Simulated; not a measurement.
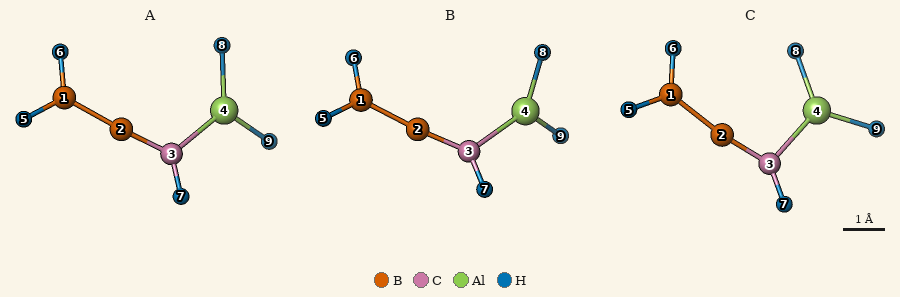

3 geometries from one relaxation of CH$_{5}$AlB$_{2}$, in shuffled order. A ball-and-stick model, seen at a tilt.

The run was meant to prepare an end point of a later path (hydrogen shift) calculation, from a guessed geometry; whether the relaxed structure still is that end point isn't judged here.

Theory: UKS PBE-D4/6-31G*. Settings: collinear spin; force threshold 0.02 eV/Å; at most 50 steps.

Order the frames from highest to lowest energy.

B, A, C. They are steps 0, 4, 12, at +29.3 kJ/mol, +7.37 kJ/mol relative to the last. The energy falls by 29.3 kJ/mol in 11 accepted moves (12 points after the start). Largest force component: 0.76 eV/Å at the start, 0.0087 eV/Å at the end. The line search rejected the trial step at point 10 of the run, counted from 0. H8 moves most after the best rigid fit: 1.30 Å. Largest moves by element: H 1.30 Å, C 0.32 Å, B 0.28 Å, Al 0.22 Å. Among the contacts that change: Al4–H9 1.556 → 1.604 Å, Al4–H8 1.554 → 1.600 Å, B1–B2 1.592 → 1.632 Å, B1–H5 1.175 → 1.206 Å. Bond angles that change, for instance: B2–C3–Al4 119.6° → 102.9°, H8–Al4–H9 111.5° → 122.1°, Al4–C3–H7 110.5° → 119.8°. Among other motions, groups turn about C3–Al4 by about 50°.

Timing: the PBE-D4/6-31G* relaxation behind this (9 atoms in its input) took 29 s of wall time on 2 threads of Arm Neoverse V1, with a peak memory of 0.16 GiB. Launch command: `dft run input.yaml --threads 2 --pin off --max-ram 3072MiB --backend cpu --events-out ev --progress --plain --runs-dir out`. The host was shared, and the program was a development build.
